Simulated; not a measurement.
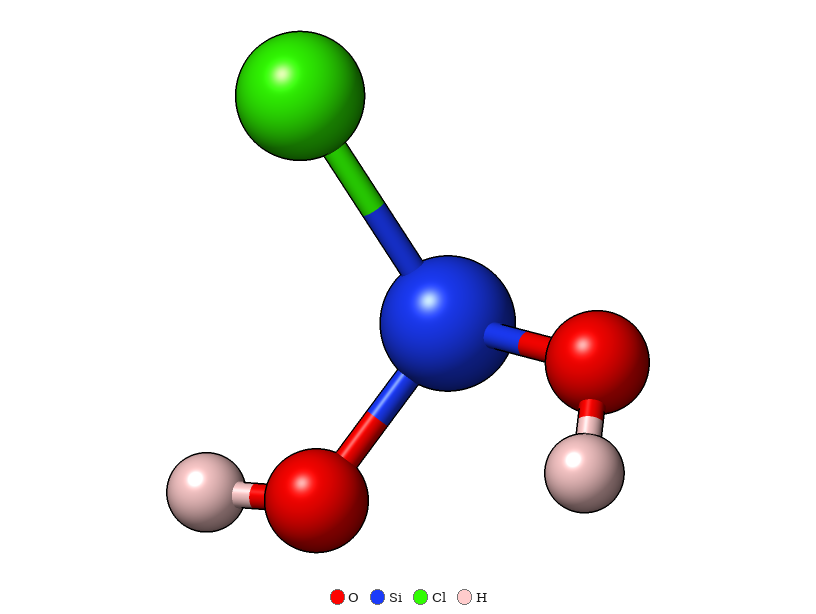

Simulated data, not a measurement (program: the program).

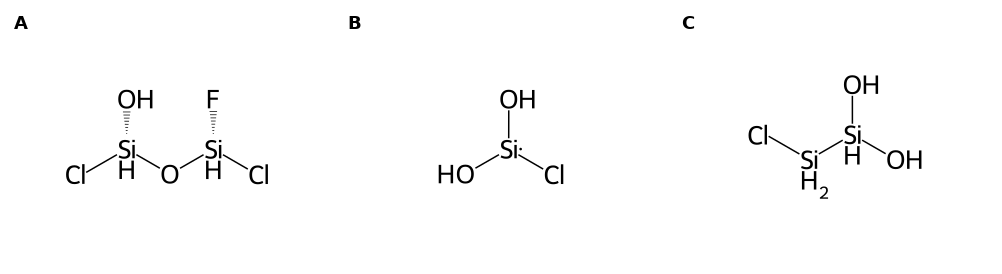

Question: Which structural formula matches the 3D model?

Answer: B, `O[Si](O)Cl`.

Time and hardware: 3 timed runs behind this took 81 to 85 s of wall time each, on 2 threads of AMD EPYC 7R13, plus one NVIDIA H100 GPU for 2 of the runs. Shared hosts and GPUs; development build.
